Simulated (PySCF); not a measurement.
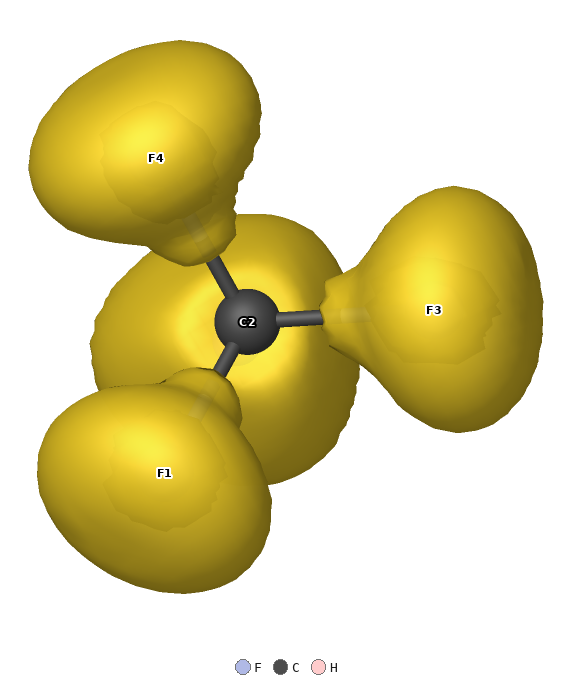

*CHF₃ (fluoroform). Isosurface of the electron localisation function at 0.75 (yellow), seen across its widest extent. Only the valence region is drawn (cores and ρ < 0.01 e/Å³ removed).*

Geometry: PBE0-D3(BJ)/ma-def2-SVP.

Level of theory: PySCF, DFT single point, gas phase, functional PBE0.

Input

```
{"job": {"kind": "sp", "xc": "PBE0", "basis": "ma-def2-TZVP", "d3": "d3bj", "grid": 2}, "charge": 0, "multiplicity": 1}
F      1.029036    -0.630722    -0.525990
C      0.009292     0.000824     0.049911
F     -1.120381    -0.612308    -0.296582
F     -0.027522     1.249594    -0.407889
H      0.126679    -0.001938     1.145613
```

Run with:

```sh
OMP_NUM_THREADS=1 python redox_run.py task.json out
```

Question: Identify the bonds, lone pairs and shells in this picture.

Answer: At this value the surface marks out one region around a hydrogen nucleus and three regions on F in which the atom's valence shell and bonds are merged. Along the contacts the grid gives the following. C–F (1.33 Å): the ELF peaks at about 0.85 between the atoms, as expected for a shared but strongly polarised pair. C–H (1.10 Å): the ELF is about 1 at the midpoint: an ordinary covalent bond to hydrogen.

Timing: the PySCF run behind this (5 atoms in its input) took 3.3 s on one thread of Arm Neoverse V1, with a peak memory of 0.51 GiB. The host was shared, so the time is rough.
